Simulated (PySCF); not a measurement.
Frequency calculation, with input and output: BHF2

BHF2, computed with RKS PBE0-D4/def2-TZVP, density fitting (PySCF 2.14.0).

The geometry comes from this level: PBE0-D4/def2-TZVP.

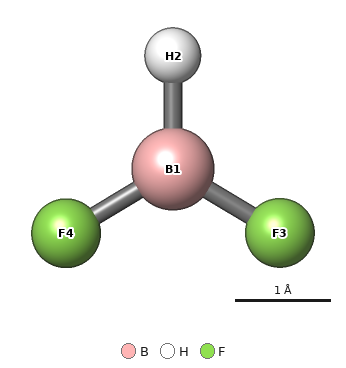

Fig. 1: The structure as given in the input (ball-and-stick view, seen on its broad side; atoms are numbered from 1 in the order of the input).

### Input
```python
import json, numpy as np
from pyscf import gto, scf, dft, mp, cc
EV, BOHR = 27.211386245988, 0.529177210903
mol = gto.M(atom="""
B -0.544003 -0.984429 0.001661
H -1.236012 -0.065108 -0.306624
F -0.343914 -1.986365 -0.823404
F 0.041147 -1.025183 1.176719
""", basis="def2-tzvp", charge=0, spin=0, max_memory=8670, verbose=0)
def mean_field(mol, dm=None):
    mf = dft.RKS(mol, xc="pbe0").density_fit()
    mf.conv_tol = 1e-9; mf.grids.level = 4
    mf.kernel(dm0=dm)
    if not mf.converged: mf = mf.newton().run(mf.mo_coeff, mf.mo_occ)
    assert mf.converged
    return mf
def d4(mol):
    from pyscf.dispersion.dftd4 import DFTD4Dispersion
    real = gto.M(atom=[(mol.atom_pure_symbol(i), mol.atom_coord(i)) for i in range(4)], unit='B', charge=mol.charge, spin=None, basis='def2-svp', verbose=0)
    r = DFTD4Dispersion(real, xc="pbe0", atm=True).get_dispersion(grad=True); return r["energy"], r["gradient"]
def energy_and_gradient(mol, dm=None):
    mf = mean_field(mol, dm); e, g = d4(mol)
    return mf, (mf.e_tot + e) * EV, (mf.nuc_grad_method().kernel()[:4] + g) * EV / BOHR
out = {}
from pyscf.hessian import thermo
mf = mean_field(mol); n = mol.natm; h = mf.Hessian().kernel(); x0 = mol.atom_coords()
for i in range(n):
    for a in range(3):
        g = []
        for s in (1, -1):
            x = x0.copy(); x[i, a] += s * 0.005; g.append(d4(mol.set_geom_(x, unit='B', inplace=False))[1])
        h[i, :, a, :] += (g[0] - g[1]) / 0.01
for i in range(n): h[i, i] -= h[i].sum(0)  # translational sum rule: the analytic Hessian lacks the grid's response
w = thermo.harmonic_analysis(mol, h, imaginary_freq=False)['freq_wavenumber']; r = w[w > 0] * 1.239842e-4; T = [298.15, 498.15, 698.15, 898.15]
print("Vibrations: " + " ".join(f"{a:.2f}" for a in w) + f" cm⁻¹, zero-point energy {r.sum() / 2:.6f} eV")
A = [r.sum() / 2 + 8.617333e-5 * t * np.log(1 - np.exp(-r / 8.617333e-5 / t)).sum() for t in T]
out.update(energy=(mf.e_tot + d4(mol)[0]) * EV, converged=True, hessian=(h.transpose(0, 2, 1, 3).reshape(3 * n, -1) * EV / BOHR**2).round(5).tolist(), temperatures=T, free_energy=A)
out['s2'] = mf.spin_square()[0]; out['nelec'] = mol.nelec
print(f"Total energy {out['energy']:.6f} eV, <S^2> {out['s2']:.4f}")
json.dump(out, open("out.json", "w"), default=float)
```

Launch command:
```bash
OMP_NUM_THREADS=4 python run.py
```

### Output
```
Vibrations: 539.28 925.39 1088.41 1187.11 1444.34 2690.39 cm⁻¹, zero-point energy 0.488183 eV
Total energy -6125.868475 eV, <S^2> 0.0000
```

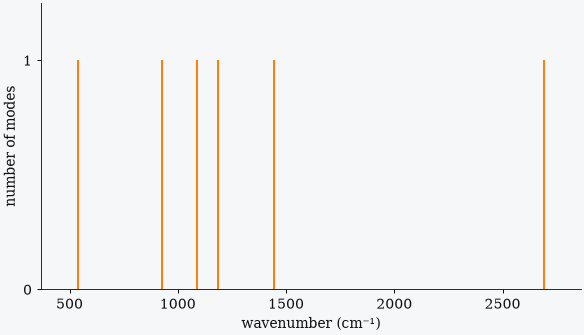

Fig. 2: Harmonic vibrational wavenumbers from the force constants; neighbouring modes closer than 10 cm⁻¹ are counted in one stick. 6 modes from 539 to 2690 cm⁻¹, none imaginary.

### Summary

```json
{"quantity": "outcome", "value": "converged"}
{"quantity": "total energy", "value": "−6125.8685 eV"}
{"quantity": "hardware", "value": "4 threads of Intel Xeon @ 2.50GHz, 180 GiB of memory available, shared host"}
{"quantity": "wall time", "value": "56 s (CPU time 2.8 min)"}
{"quantity": "peak memory", "value": "1.3 GiB"}
```
